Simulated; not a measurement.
## Lattice dynamics of Hf (model cell, started as body-centred cubic)

Wanted: phonon frequencies of Hf (model cell, started as body-centred cubic) and what follows from them.

Method: DFT PBE, scalar-relativistic, plane waves, PAW; PAW set soft_1.

This is not the structure that Hf takes at ambient pressure and room temperature (hexagonal, No. 194); it is a model or a phase of other conditions.

## Step 1: Set-up

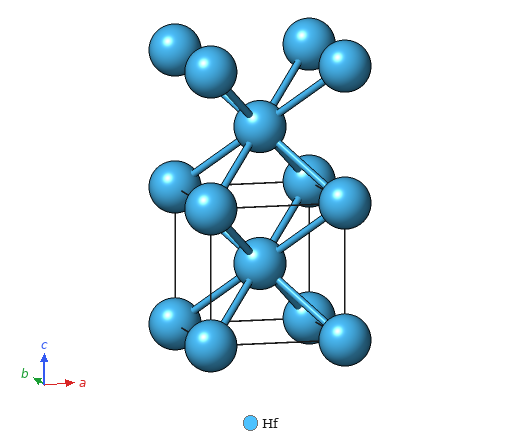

The cell as given, slightly off an axis (hafnium blue). 1×1×2 cells are drawn. This picture shows the conventional cell, with its axes. Some periodic images of atoms are drawn too.

As a file:

```cif
data_structure
_symmetry_space_group_name_H-M 'P 1'
_symmetry_Int_Tables_number 1
_cell_length_a 3.0571
_cell_length_b 3.0571
_cell_length_c 3.0571
_cell_angle_alpha 109.471
_cell_angle_beta 109.471
_cell_angle_gamma 109.471
_cell_volume 21.99
loop_
_atom_site_label
_atom_site_type_symbol
_atom_site_fract_x
_atom_site_fract_y
_atom_site_fract_z
_atom_site_occupancy
Hf1 Hf 0.00000 0.00000 0.00000 1
```

## Step 2: Relaxation

Harmonic phonons are second derivatives at a point where the forces vanish, and they are wanted at zero stress, so atoms and cell are relaxed first.

input.yaml

```yaml
crystal:
  lattice:
    - [-1.765, 1.765, 1.765]
    - [1.765, -1.765, 1.765]
    - [1.765, 1.765, -1.765]
  atoms:
    - { symbol: Hf, position: [0.0, 0.0, 0.0] }
kpoints:
  mp_grid: { grid: [16, 16, 16] }
hamiltonian:
  xc: pbe
  pseudopotentials: { kind: paw, paw: { folder: soft_1 } }
scf:
  occupations: { method: gaussian, width: 0.1 }
output:
  forces: true
  stress: true
  eigenvalues: true
  write_density: true
  write_potential: true
  elf: true
  volumetric_format: npy
relax:
  adjacent_minimum: "off"
  f_tol: 0.005
  max_steps: 80
  cell: { stress_tol: 0.05 }
```

Launch:

```sh
dft run input.yaml --threads 4 --pin off --max-ram 16384MiB --backend cpu --events-out ev --progress --plain --runs-dir out
```

Numbers of over 12 decimals in the logs are rounded to 6 here.

The log of the run:

```text
Engine: dft, aarch64-unknown-linux-gnu
Pseudopotentials: kind: paw
Pseudopotential: Hf, paw, valence charge 26, recommended cutoff 420 eV (normal), soft_1/Hf.paw
Functional definition: PBE
  parameter kappa = 0.804
  parameter beta = 0.066725
  exchange = pbe_x(kappa = kappa, mu = beta*pi^2/3)
  correlation = pbe_c(beta = beta)
Crystal: 1 atoms, lattice volume = 21.993 Å³
Basis set: ecut = 420 eV, 429 PW (Γ), exchange–correlation on 48×48×48 points (8 copies of the dense FFT grid, shifted against one another)
Bands: 17, of which v1, the nominal top of the filled ones, is band 13 counted from 1 (12 counted from 0)
Symmetry: 48 space group operations
Space group: Im-3m (ITA 229), of the structure as read, at distance tolerance 2.8e-5 Å
k-points: 145 of 4096
Non-local potential: Hf, projectors of the file, l = 0: 3, l = 1: 2, l = 2: 2, l = 3: 3
PAW form: soft (Blöchl's): semilocal exchange-correlation on the pseudo side does not see the compensation charge
PAW one-centre angular grid: Hf, 590 points (default); XC on 64 Gauss nodes
Initial density: superposition of atomic densities (chi_scale 0.1, normalization cell)
Initial wavefunctions: pseudopotential atomic-orbital guess
Functional: x = pbe(κ = 0.804, μ = 0.219515), c = pbe(β = 0.066725)
SCF iter   1: F=—  HF=-15722.124705 eV  |F-HF|=—  |Δ(HF+E_count)|=         —  Δρ=3.06e-2  dr2=2.67e-1  ethr=3.10e-3  ⟨swp⟩=5.2  Hψ=11128  notcnv=0
preconditioner: auto → Kerker (q_TF=auto, 2.805 Å⁻¹)  [metal: Δε(μ)=0.005 eV  Ē_g=17.884 eV  σ=0.100 eV  W_gap=0.03  n_scr=12 (ndim 8)  ℏωp=38.8 eV  f_vac=0.000  D(μ)=1.56/eV (n_scr^D=18)]
SCF iter   2: F=—  HF=-15722.067872 eV  |F-HF|=—  |Δ(HF+E_count)|=   5.68e-2  Δρ=1.88e-2  dr2=1.01e-1  ethr=1.03e-3  ⟨swp⟩=3.0  Hψ=5172  notcnv=0  defer=21
SCF iter   3: F=—  HF=-15722.049131 eV  |F-HF|=—  |Δ(HF+E_count)|=   1.87e-2  Δρ=8.33e-3  dr2=1.94e-2  ethr=3.90e-4  ⟨swp⟩=2.0  Hψ=4611  notcnv=0  defer=21
SCF iter   4: F=—  HF=-15722.031521 eV  |F-HF|=—  |Δ(HF+E_count)|=   1.76e-2  Δρ=3.11e-3  dr2=1.01e-3  ethr=7.45e-5  ⟨swp⟩=2.0  Hψ=4899  notcnv=0  defer=21
SCF iter   5: F=—  HF=-15722.032220 eV  |F-HF|=—  |Δ(HF+E_count)|=   6.99e-4  Δρ=6.33e-4  dr2=9.70e-5  ethr=3.87e-6  ⟨swp⟩=2.1  Hψ=3380  notcnv=0  defer=20
SCF iter   6: F=—  HF=-15722.032307 eV  |F-HF|=—  |Δ(HF+E_count)|=   8.72e-5  Δρ=1.25e-4  dr2=1.89e-6  ethr=3.73e-7  ⟨swp⟩=2.3  Hψ=4353  notcnv=0  defer=20
SCF iter   7: F=-15722.032310 eV  HF=-15722.032310 eV  |F-HF|=7.57e-9  |Δ(HF+E_count)|=   3.11e-6  Δρ=2.64e-5  dr2=9.62e-8  ethr=3.85e-10  ⟨swp⟩=10.1  Hψ=22024  notcnv=0
SCF 1 converged in 7 iterations: F = -15722.032310 eV  dr2 = 9.62e-8
  Residual-converged pass: ⟨swp⟩=1.1  Hψ=3068  notcnv=0  max |occ|·‖R‖ = 7.0e-9 eV (tolerance 1.0e-8 eV)  dr2=9.62e-8  dr2_onsite=1.38e-8  max |Δocc| = 5.4e-11
  greatest PAW one-centre occupation: 0.998 electrons in one spin orbital (limit 2), on the Hf atom at site 0 (counted from 0), in its partial waves of l = 0
relax step   1: F+E_penalty+E_count = -15722.03231038 eV  Δ(F+E_penalty+E_count) = +0.000e0 eV  max|allowed force component| = 0.000e0 eV/Å  Δτ_max = 0.0000 Å  P = +1.266 GPa  Ω = 21.993 Å³  (7 SCF iters, dr2 threshold 1.00e-7 eV, accepted)
Crystal: 1 atoms, lattice volume = 22.567 Å³
Initial density: handed on by an earlier stage of this run
Initial wavefunctions: those handed on with the density
iter 1 solved again at ethr=1.85e-7 eV; its pass at ethr=3.10e-3 eV (dr2=4.80e-5 eV) is discarded
SCF iter   1: F=—  HF=-15722.031981 eV  |F-HF|=—  |Δ(HF+E_count)|=         —  Δρ=8.31e-4  dr2=6.02e-5  ethr=1.85e-7  ⟨swp⟩=2.6  Hψ=15918  notcnv=0
preconditioner: auto → Kerker (q_TF=auto, 2.793 Å⁻¹)  [metal: Δε(μ)=0.026 eV  Ē_g=18.473 eV  σ=0.100 eV  W_gap=0.14  n_scr=12 (ndim 8)  ℏωp=38.3 eV  f_vac=0.000  D(μ)=1.55/eV (n_scr^D=12)]
SCF iter   2: F=—  HF=-15722.031942 eV  |F-HF|=—  |Δ(HF+E_count)|=   3.87e-5  Δρ=3.53e-4  dr2=1.39e-5  ethr=1.85e-7  ⟨swp⟩=2.0  Hψ=4060  notcnv=0
SCF iter   3: F=—  HF=-15722.031934 eV  |F-HF|=—  |Δ(HF+E_count)|=   8.21e-6  Δρ=1.77e-4  dr2=3.88e-6  ethr=5.36e-8  ⟨swp⟩=2.1  Hψ=3646  notcnv=0
SCF iter   4: F=—  HF=-15722.031933 eV  |F-HF|=—  |Δ(HF+E_count)|=   9.78e-7  Δρ=6.32e-5  dr2=9.75e-7  ethr=1.49e-8  ⟨swp⟩=2.0  Hψ=4313  notcnv=0
SCF iter   5: F=—  HF=-15722.031932 eV  |F-HF|=—  |Δ(HF+E_count)|=   4.31e-7  Δρ=1.64e-5  dr2=2.46e-8  ethr=3.85e-10  ⟨swp⟩=6.9  Hψ=16963  notcnv=0
SCF iter   6: F=-15722.031932 eV  HF=-15722.031932 eV  |F-HF|=1.58e-8  |Δ(HF+E_count)|=   4.39e-8  Δρ=2.98e-6  dr2=2.30e-9  ethr=9.48e-11  ⟨swp⟩=7.0  Hψ=14092  notcnv=0
SCF 2 converged in 6 iterations: F = -15722.031932 eV  dr2 = 2.30e-9
relax step   2: F+E_penalty+E_count = -15722.03193244 eV  Δ(F+E_penalty+E_count) = +3.779e-4 eV  max|allowed force component| = 0.000e0 eV/Å  Δτ_max = 0.0000 Å  P = -1.345 GPa  Ω = 22.567 Å³  energy of the carried Pulay correction = -1.446e-4 eV  (6 SCF iters, dr2 threshold 1.00e-7 eV, rejected (line search))
Crystal: 1 atoms, lattice volume = 22.268 Å³
iter 1 solved again at ethr=7.11e-8 eV; its pass at ethr=3.10e-3 eV (dr2=1.85e-5 eV) is discarded
SCF iter   1: F=—  HF=-15722.033311 eV  |F-HF|=—  |Δ(HF+E_count)|=         —  Δρ=4.27e-4  dr2=1.51e-5  ethr=7.11e-8  ⟨swp⟩=3.1  Hψ=15441  notcnv=0
preconditioner: auto → Kerker (q_TF=auto, 2.800 Å⁻¹)  [metal: Δε(μ)=0.031 eV  Ē_g=18.476 eV  σ=0.100 eV  W_gap=0.17  n_scr=12 (ndim 8)  ℏωp=38.5 eV  f_vac=0.000  D(μ)=1.47/eV (n_scr^D=12)]
SCF iter   2: F=—  HF=-15722.033304 eV  |F-HF|=—  |Δ(HF+E_count)|=   7.32e-6  Δρ=1.78e-4  dr2=3.53e-6  ethr=5.81e-8  ⟨swp⟩=2.0  Hψ=4060  notcnv=0
SCF iter   3: F=—  HF=-15722.033300 eV  |F-HF|=—  |Δ(HF+E_count)|=   3.45e-6  Δρ=9.43e-5  dr2=1.07e-6  ethr=1.36e-8  ⟨swp⟩=2.1  Hψ=3607  notcnv=0
SCF iter   4: F=—  HF=-15722.033296 eV  |F-HF|=—  |Δ(HF+E_count)|=   4.30e-6  Δρ=3.04e-5  dr2=2.26e-7  ethr=4.12e-9  ⟨swp⟩=2.0  Hψ=4333  notcnv=0
SCF iter   5: F=—  HF=-15722.033296 eV  |F-HF|=—  |Δ(HF+E_count)|=   1.07e-7  Δρ=5.95e-6  dr2=4.35e-9  ethr=8.69e-10  ⟨swp⟩=2.3  Hψ=4118  notcnv=0
SCF iter   6: F=—  HF=-15722.033296 eV  |F-HF|=—  |Δ(HF+E_count)|=   7.73e-9  Δρ=1.39e-6  dr2=3.40e-10  ethr=1.67e-11  ⟨swp⟩=2.0  Hψ=4357  notcnv=0
SCF iter   7: F=-15722.033296 eV  HF=-15722.033296 eV  |F-HF|=0.00e0  |Δ(HF+E_count)|=  6.48e-10  Δρ=2.92e-7  dr2=9.97e-12  ethr=1.00e-12  ⟨swp⟩=5.3  Hψ=14774  notcnv=0
SCF 3 converged in 7 iterations: F = -15722.033296 eV  dr2 = 9.97e-12
relax step   3: F+E_penalty+E_count = -15722.03329569 eV  Δ(F+E_penalty+E_count) = -9.853e-4 eV  max|allowed force component| = 0.000e0 eV/Å  Δτ_max = 0.0000 Å  P = -0.022 GPa  Ω = 22.268 Å³  energy of the carried Pulay correction = -6.967e-5 eV  (7 SCF iters, accepted)
Initial wavefunctions: pseudopotential atomic-orbital guess (no wavefunctions were taken with the density)
iter 1 solved again at ethr=1.63e-9 eV; its pass at ethr=3.10e-3 eV (dr2=4.24e-7 eV) is discarded
SCF iter   1: F=—  HF=-15722.033327 eV  |F-HF|=—  |Δ(HF+E_count)|=         —  Δρ=2.49e-4  dr2=2.88e-7  ethr=1.63e-9  ⟨swp⟩=4.7  Hψ=21009  notcnv=0
preconditioner: auto → Kerker (q_TF=auto, 2.800 Å⁻¹)  [metal: Δε(μ)=0.031 eV  Ē_g=18.484 eV  σ=0.100 eV  W_gap=0.17  n_scr=12 (ndim 8)  ℏωp=38.5 eV  f_vac=0.000  D(μ)=1.47/eV (n_scr^D=12)]
SCF iter   2: F=—  HF=-15722.033353 eV  |F-HF|=—  |Δ(HF+E_count)|=   2.62e-5  Δρ=1.27e-4  dr2=8.59e-8  ethr=1.11e-9  ⟨swp⟩=2.1  Hψ=3578  notcnv=0
SCF iter   3: F=—  HF=-15722.033361 eV  |F-HF|=—  |Δ(HF+E_count)|=   7.78e-6  Δρ=4.62e-5  dr2=1.03e-8  ethr=3.31e-10  ⟨swp⟩=2.0  Hψ=3522  notcnv=0
SCF iter   4: F=—  HF=-15722.033362 eV  |F-HF|=—  |Δ(HF+E_count)|=   1.18e-6  Δρ=1.31e-6  dr2=9.12e-11  ethr=3.98e-11  ⟨swp⟩=2.0  Hψ=3758  notcnv=0
SCF iter   5: F=—  HF=-15722.033362 eV  |F-HF|=—  |Δ(HF+E_count)|=  6.08e-10  Δρ=2.06e-7  dr2=2.27e-12  ethr=1.00e-12  ⟨swp⟩=7.8  Hψ=14383  notcnv=0
SCF iter   6: F=-15722.033362 eV  HF=-15722.033362 eV  |F-HF|=1.82e-12  |Δ(HF+E_count)|=    0.00e0  Δρ=1.32e-7  dr2=2.95e-12  ethr=1.00e-12  ⟨swp⟩=6.3  Hψ=12304  notcnv=0
SCF 4 converged in 6 iterations: F = -15722.033362 eV  dr2 = 2.95e-12
relax step   4: F+E_penalty+E_count = -15722.03336245 eV  Δ(F+E_penalty+E_count) = -6.676e-5 eV  max|allowed force component| = 0.000e0 eV/Å  Δτ_max = 0.0000 Å  P = -0.020 GPa  Ω = 22.268 Å³  stress off target by 2.03e-2 GPa  SCF on the basis re-selected at this cell (its energy is not comparable with the rows above)  (6 SCF iters)
basis re-selected at this cell: Δ(F+E_penalty+E_count) = -6.676e-5 eV, ΔP = +0.002 GPa vs the last step (what re-selecting the basis moved, of the pressure what is left beyond the Pulay correction that the steps carried, after the strain that the cell walked since its last selection, with what the two solves' SCF thresholds leave and, on support functions, any second-order correction that the steps lacked; it is no measure of the basis error at this ecutwfc). This SCF's stress stands 2.03e-2 GPa from its target on what of the cell is left free (relax.cell.stress_tol is 5.00e-2 GPa) and its largest allowed force component is 0.00e0 eV/Å (relax.f_tol is 5.00e-3 eV/Å): [rest of the remark cut]
SCF converged after 6 iterations
Free energy (F): -15722.033362 eV
Harris-Foulkes:  -15722.033362 eV  (|F-HF|=1.82e-12)
Internal energy: -15722.026001 eV  (E = F + TS)
E sigma→0 (E₀):  -15722.029682 eV
Entropy (-TS):   -0.007361 eV (-7.361 meV/atom)
Fermi energy:    17.906087 eV
--- Per-component energies (eV) ---
  E_band       = -5.851562
  E_kinetic    = 409.569315
  E_local      = -6298.014779  (includes V_loc(G=0)·N_el)
  E_nonlocal   = 57.510097
  E_hartree    = 3068.612221
  E_xc         = -266.647518
  E_vxc        = -254.921779  (∫ρ·V_xc dr)
  E_paw        = -7696.056874  (= ΣΔE_a)
  E_vpaw       = -57.219123  (= ΣTr[D̂ρ^β])
  E_aug_tail   = 0.000078  (compensation charges beyond the density's cutoff)
  E_ewald      = -4996.998541
  E_smearing   = -0.007361  (= −TS)
  E_closure    = 0.000000  (closes the sum)
  Σ components = -15722.033362   (vs F -15722.033362, Δ=0.00e0)
--- Forces (eV/Å), atoms counted from 1 ---
  atom   1  Hf     0.00000000    -0.00000000     0.00000000
  max |Σ_I F_I| component: 2.70e-30 eV/Å
--- Stress (GPa, compression-positive) ---
       -0.020318      -0.000000       0.000000
        0.000000      -0.020318      -0.000000
       -0.000000      -0.000000      -0.020318
  P = ⅓ Tr σ = -0.0203 GPa (-0.203 kbar)
--- Band table (eV; the first three rows and the last of 145) ---
  k-point 0: bands = [... 9 lower, 6.4894, 6.5203, 10.8589, 19.4341, 19.4341, 19.4341, 22.2297, 22.2297]
  k-point 1: bands = [... 9 lower, 6.4888, 6.5176, 11.0044, 19.3317, 19.3964, 19.5788, 22.0623, 22.2288]
  k-point 2: bands = [... 9 lower, 6.4869, 6.5110, 11.4256, 19.0562, 19.2333, 20.0074, 21.7541, 22.2376]
  k-point 144: bands = [... 9 lower, 6.4982, 6.4982, 15.3128, 15.3128, 24.7176, 24.7176, 24.7176, 25.1676]
--- Relaxed structure (3 steps of the walk, 2 accepted, 1 SCFs on fresh bases) ---
  F+E_penalty+E_count = -15722.03336245 eV   max|allowed force component| = 0.000e0 eV/Å   (the final SCF, on the basis selected at the relaxed cell)
  cell:  # Å, volume = 22.2678 Å³
    - [-1.772308, 1.772308, 1.772308]
    - [1.772308, -1.772308, 1.772308]
    - [1.772308, 1.772308, -1.772308]
  atoms:
    - { symbol: Hf, position: [0.0, 0.0, 0.0] }
```

Run time: 3.7 s. Hardware: 4 threads of Arm Neoverse V2, shared host; peak memory 0.36 GiB.

Relaxation path:

| step | energy less that of the first step (eV) | largest force component (eV/Å) | pressure (GPa) | volume (Å³) |
| --- | --- | --- | --- | --- |
| 1 | 0.0000 | 0.0000 | 1.27 | 21.99 |
| 2 | 0.0004 | 0.0000 | -1.34 | 22.57 |
| 3 | -0.0010 | 0.0000 | -0.02 | 22.27 |
| 4* | -0.0011 | 0.0000 | -0.02 | 22.27 |

Relaxation steps marked * repeat the geometry before them on a plane-wave basis chosen anew for their cell, so energy and pressure can jump there. Relaxation step 2 was tried and not accepted.

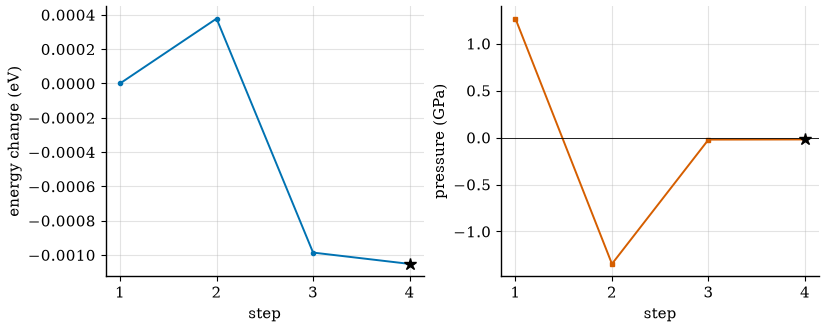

Energy and pressure along the relaxation. Stars mark steps on a basis chosen anew.

| conventional cell, symmetrised | before | after | change |
| --- | --- | --- | --- |
| a (Å) | 3.530 | 3.545 | +0.4 % |
| b (Å) | 3.530 | 3.545 | +0.4 % |
| c (Å) | 3.530 | 3.545 | +0.4 % |
| volume (Å³/atom) | 21.99 | 22.27 | +1.2 % |

Final coordinates:

```xyz
1
Lattice="-1.7723 1.7723 1.7723 1.7723 -1.7723 1.7723 1.7723 1.7723 -1.7723" Properties=species:S:1:pos:R:3 pbc="T T T"
Hf    0.0000    0.0000    0.0000
```

This step gave:

```
pressure          : -0.02032 GPa
volume per atom   : 22.27 Å³
gap on the k-mesh : 0 eV
```

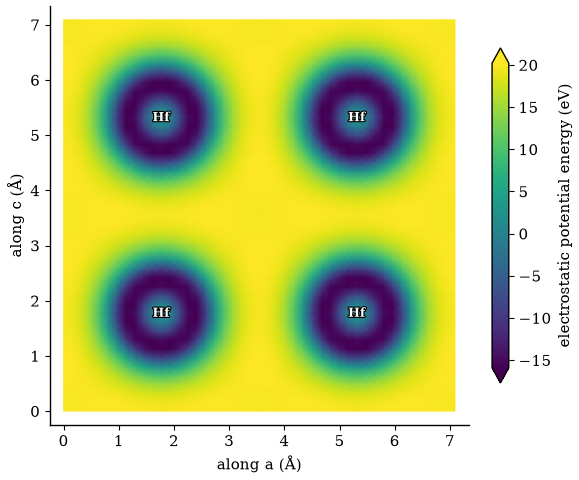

Electrostatic potential energy in the ac plane of the conventional cell at fractional y = 0.000, with atoms of Hf within 0.2 Å of it. With pseudopotentials it is smooth inside the atoms' cores, unlike the true potential. The map starts off the cell's origin, so that atoms lie inside it.

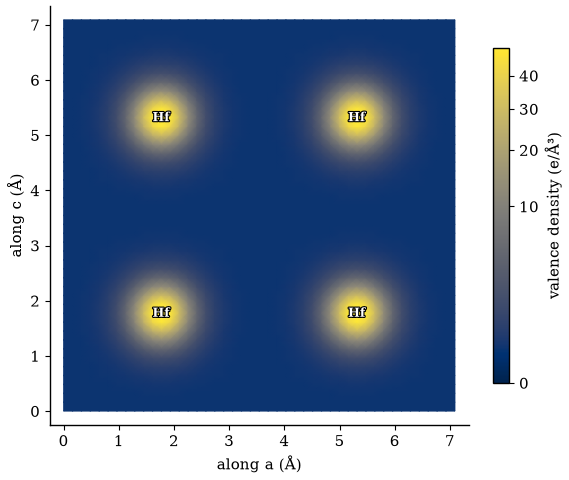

Valence density in the ac plane of the conventional cell at fractional y = 0.000, with atoms of Hf within 0.2 Å of it. It is the smooth field of the valence electrons, not physical close to the nuclei. The map starts off the cell's origin, so that atoms lie inside it. The colour scale is stretched toward low values.

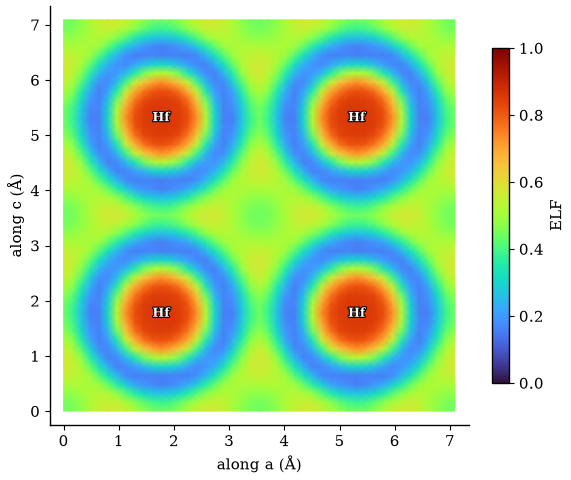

ELF in the ac plane of the conventional cell at fractional y = 0.000, with atoms of Hf within 0.2 Å of it. It is the smooth field of the valence electrons, not physical close to the nuclei. The map starts off the cell's origin, so that atoms lie inside it.

In this step the volume went from 21.99 to 22.27 Å³/atom.

## Step 3: Relaxing to small forces for the phonons

Phonons need a cell at rest on their own settings, so the relaxation is repeated with tight tolerances on forces and stress, using the mesh and the filling of the phonon run that follows.

input.yaml, the sections that differ from step 2:

```yaml
crystal:
  lattice:
    - [-1.7723079981, 1.7723079981, 1.7723079981]
    - [1.7723079981, -1.7723079981, 1.7723079981]
    - [1.7723079981, 1.7723079981, -1.7723079981]
  atoms:
    - { symbol: Hf, position: [0.0, 0.0, 0.0] }
scf:
  occupations: { method: methfessel_paxton, width: 0.2 }
output:
  forces: true
  stress: true
  eigenvalues: true
relax:
  adjacent_minimum: "off"
  f_tol: 0.001
  max_steps: 60
  cell: { stress_tol: 0.01 }
# kpoints, hamiltonian: as in step 2
```

The log of the run:

```text
[...]
Crystal: 1 atoms, lattice volume = 22.268 Å³
Basis set: ecut = 420 eV, 429 PW (Γ), exchange–correlation on 48×48×48 points (8 copies of the dense FFT grid, shifted against one another)
Bands: 17, of which v1, the nominal top of the filled ones, is band 13 counted from 1 (12 counted from 0)
Symmetry: 48 space group operations
[...]
k-points: 145 of 4096
[...]
k-point 144: bands = [... 9 lower, 6.5090, 6.5090, 15.3207, 15.3207, 24.7311, 24.7311, 24.7311, 25.1820]
--- Relaxed structure (3 steps of the walk, 2 accepted, 1 SCFs on fresh bases) ---
[...]
cell:  # Å, volume = 22.2563 Å³
    - [-1.772003, 1.772003, 1.772003]
    - [1.772003, -1.772003, 1.772003]
    - [1.772003, 1.772003, -1.772003]
  atoms:
    - { symbol: Hf, position: [0.0, 0.0, 0.0] }
[key lines of the parts left out:]
SCF converged after 4 iterations
Free energy (F): -15722.027596 eV
Fermi energy:    17.917527 eV
P = ⅓ Tr σ = -0.0001 GPa (-0.001 kbar)
```

The job ended after 3.3 s (4 threads; peak memory 0.36 GiB).

Little changed from the start: no atom moved by 0.005 Å and no cell edge by 0.1 %.

Numbers from this step:

| Item | Value |
| --- | --- |
| pressure | -1.22e-4 GPa |
| volume per atom | 22.26 Å³ |

The forces vanish by symmetry and the pressure is 0.000 GPa, within the tolerances set. The cell now holds 22.26 Å³/atom.

[end of part 1 of 2]

[Logs are printed without paths, hosts, clocks, repeated set-up lines and the standing remarks that a program may print on its own settings, such as how far it seeks lower states.]

[Hosts, paths, dates, database ids (printed as entryN), source tags and the programs' standing remarks are cut or masked in the printed files.]
